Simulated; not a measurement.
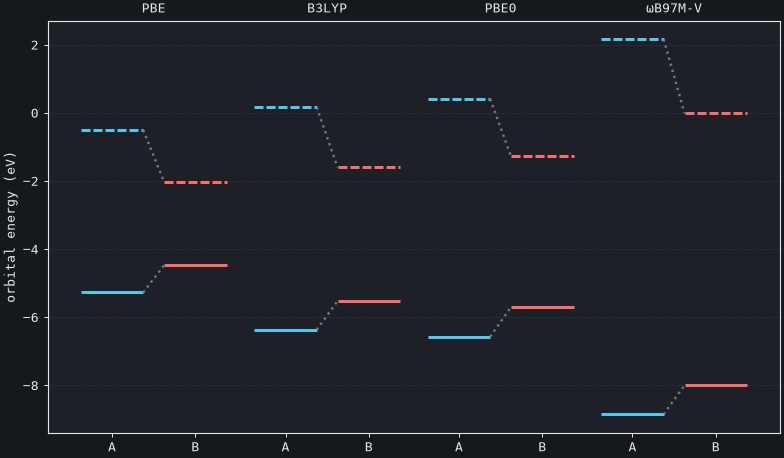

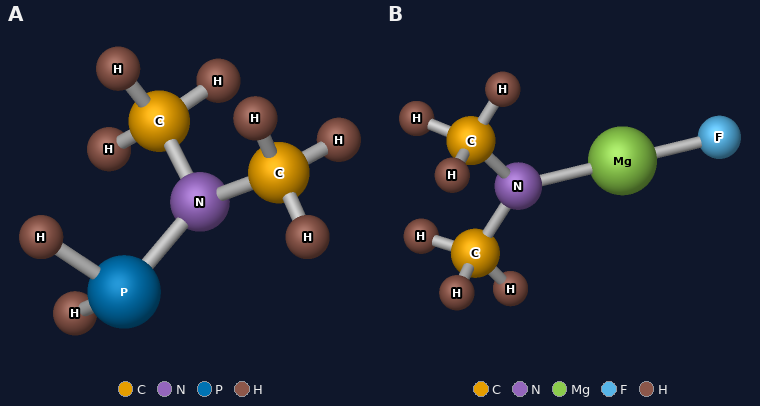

One change: A, C₂H₈NP (SMILES CN(C)P), becomes B, C₂H₆FMgN (SMILES C[N](C)[Mg][F]). PH₂ on N is replaced by MgF (bound through Mg). HOMO (solid) and LUMO (dashed) computed in def2-TZVPP at PBE0-D4/def2-TZVP geometries, both minima by their frequencies, gas phase. Empty levels above zero depend strongly on the basis.

> What does the change do to HOMO and LUMO?

PBE: the HOMO rises by 0.80 eV, the LUMO falls by 1.52 eV, and the separation goes from 4.77 to 2.44 eV. B3LYP: the HOMO rises by 0.84 eV, the LUMO falls by 1.76 eV, and the separation goes from 6.53 to 3.92 eV. PBE0: the HOMO rises by 0.88 eV, the LUMO falls by 1.69 eV, and the separation goes from 6.98 to 4.42 eV. ωB97M-V: the HOMO rises by 0.85 eV, the LUMO falls by 2.17 eV, and the separation goes from 11.01 to 7.99 eV.

> Do the functionals agree on the effect?

They agree on the direction for both levels; the HOMO shift lies between 0.80 and 0.88 eV and the LUMO shift between −2.17 and −1.52 eV, while the separations themselves differ by up to 6.2 eV between functionals.

Note: one conformer of each flexible molecule.
